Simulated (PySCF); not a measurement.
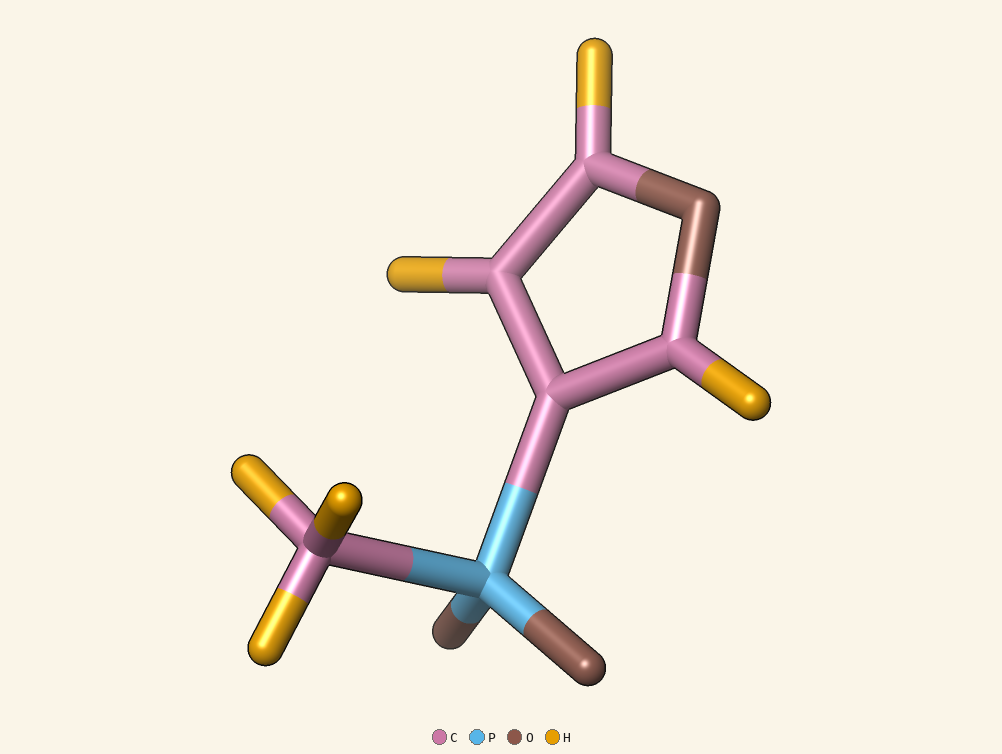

State: charge −1, singlet. The geometry was computed by an optimisation with GFN2-xTB. No frequency run is at hand to confirm it as a minimum. Level of theory: B3LYP/def2-SVPD, gas phase (PySCF 2.14.0).

What is the mean static polarisability?

Answer. 97.0 bohr³.

What is the HOMO energy (Kohn–Sham orbital)?

Answer. −2.19 eV.

The geometry is semi-empirical. Around P such bond lengths and angles can be off by a tenth of an ångström or more and by several degrees, and values that hang on the shape move with them.

The TDDFT B3LYP/def2-SVPD run behind this (15 atoms in its input) took 2.5 min on one thread (processor not recorded).
